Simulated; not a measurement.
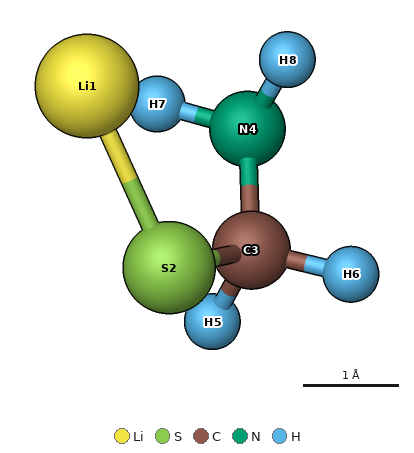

Figure 1. The structure (ball-and-stick view, seen at a tilt; atoms are numbered from 1 in the order of the input). Sticks mark near contacts. Bond lengths as drawn: C–H 1.09 Å, C–N 1.45 Å, C–S 1.83 Å, H–N 1.01 Å and Li–S 2.13 Å.

**Two runs on CH4LiNS**

System: CH4LiNS, SMILES [Li][S]CN.
Method of run 1: RKS r2SCAN-D4/def2-TZVPP.

The geometry comes from this level: PBE0-D4/def2-TZVP. Text and figures count atoms from 1; the logs count them from 0 in places.

**The input, run 1**
```yaml
crystal:
  periodic: [false, false, false]
  atoms:
    - {symbol: Li, position_ang: [-2.345590, 0.609213, 0.721006]}
    - {symbol: S, position_ang: [-0.539815, 1.647060, 0.261380]}
    - {symbol: C, position_ang: [0.664422, 0.335641, -0.174005]}
    - {symbol: N, position_ang: [0.245628, -1.048161, -0.135291]}
    - {symbol: H, position_ang: [1.516651, 0.444631, 0.499071]}
    - {symbol: H, position_ang: [1.020972, 0.547550, -1.183526]}
    - {symbol: H, position_ang: [-0.049723, -1.315764, 0.795814]}
    - {symbol: H, position_ang: [-0.512545, -1.220160, -0.784439]}
basis:
  gaussian: {orbitals: def2-TZVPP}
hamiltonian: {xc: r2scan, dispersion: d4}
```

Launched with:
```bash
dft run in.yaml --threads 2 --pin off --events-out ev --progress --plain --max-ram 4352MiB
```

Hardware: 2 threads of Arm Neoverse V2, 95 GiB of memory available, shared host.

**Output (run 1)**
```
Functional definition: r2SCAN
  parameter k0 = 0.174
  parameter k1 = 0.065
  parameter a1 = 4.9479
  exchange = r2scan_x(k0 = k0, k1 = k1, a1 = a1)
  correlation = r2scan_c
1000 factors; their error is unknown
mean field evaluation 1: about -13622.4684 eV, gradient 6.5e1 eV
mean field evaluation 2: about -13564.0862 eV, gradient 1.3e2 eV
mean field evaluation 4: about -13631.5865 eV, gradient 1.1e1 eV
mean field evaluation 8: about -13631.9117 eV, gradient 1.5e-1 eV
mean field evaluation 16: about -13631.8956 eV, gradient 1.1e-3 eV
mean field -13631.89562996 eV, -500.9629243702 hartree, gradient 8.9e-6 eV, S^2 0.000000; 0 other end points of the search recorded, 0 dependent functions left out
reference -13631.89564598 eV, -500.9629249590 hartree; 18, 18 occupied and 161, 161 virtual orbitals, 1000 factors
Total energy: -13631.92879916 eV, -500.9641433158 hartree
```

The input of run 2 differs as follows (lines with − go, lines with + come):
```diff
-    - {symbol: Li, position_ang: [-2.345590, 0.609213, 0.721006]}
-    - {symbol: S, position_ang: [-0.539815, 1.647060, 0.261380]}
-    - {symbol: C, position_ang: [0.664422, 0.335641, -0.174005]}
-    - {symbol: N, position_ang: [0.245628, -1.048161, -0.135291]}
-    - {symbol: H, position_ang: [1.516651, 0.444631, 0.499071]}
-    - {symbol: H, position_ang: [1.020972, 0.547550, -1.183526]}
-    - {symbol: H, position_ang: [-0.049723, -1.315764, 0.795814]}
-    - {symbol: H, position_ang: [-0.512545, -1.220160, -0.784439]}
+    - {symbol: Li, position_ang: [-1.809277, 0.507855, 0.106905]}
+    - {symbol: S, position_ang: [-0.323502, 2.083097, -0.112513]}
+    - {symbol: C, position_ang: [0.600727, 0.523190, -0.098390]}
+    - {symbol: N, position_ang: [-0.206312, -0.562169, 0.537205]}
+    - {symbol: H, position_ang: [1.554616, 0.649994, 0.422366]}
+    - {symbol: H, position_ang: [0.820982, 0.193758, -1.117019]}
+    - {symbol: H, position_ang: [0.132210, -1.477070, 0.257137]}
+    - {symbol: H, position_ang: [-0.084264, -0.503201, 1.543216]}
```

What does this change do to the results?

With the same method and basis, run 2 lies 15.4 kcal/mol lower.

**Output (run 2)**
```
Functional definition: r2SCAN
  parameter k0 = 0.174
  parameter k1 = 0.065
  parameter a1 = 4.9479
  exchange = r2scan_x(k0 = k0, k1 = k1, a1 = a1)
  correlation = r2scan_c
1000 factors; their error is unknown
mean field evaluation 1: about -13622.8046 eV, gradient 6.7e1 eV
mean field evaluation 2: about -13598.3750 eV, gradient 1.2e2 eV
mean field evaluation 4: about -13632.4187 eV, gradient 7.8e0 eV
mean field evaluation 8: about -13632.5801 eV, gradient 2.2e-1 eV
mean field evaluation 16: about -13632.5626 eV, gradient 1.7e-4 eV
mean field -13632.56261179 eV, -500.9874355004 hartree, gradient 2.6e-5 eV, S^2 0.000000; 0 other end points of the search recorded, 0 dependent functions left out
reference -13632.56262764 eV, -500.9874360831 hartree; 18, 18 occupied and 161, 161 virtual orbitals, 1000 factors
Total energy: -13632.59574003 eV, -500.9886529409 hartree
```

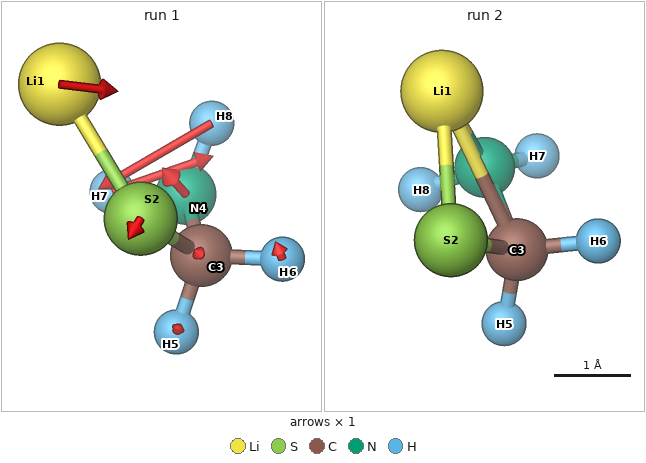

Figure 2. The two input geometries at one scale (ball-and-stick view, seen at a tilt). The red arrows on the first give the shifts of the atoms after the best rigid fit, at true length. The atom that moves furthest after the best rigid fit is H8 (1.77 Å). Largest moves by element: H 1.77 Å, Li 0.85 Å, N 0.61 Å, S 0.36 Å, C 0.18 Å. Among the contacts that change: Li1–N4 3.193 → 1.975 Å, Li1–C3 3.152 → 2.419 Å, C3–N4 1.446 → 1.494 Å, Li1–S2 2.133 → 2.176 Å.

**The two runs side by side**

```csv
quantity,run 1,run 2
outcome,converged,converged
total energy (hartree),−500.964143,−500.988653
basis functions,179,179
wall time (shared host),4.1 s,3.8 s
```
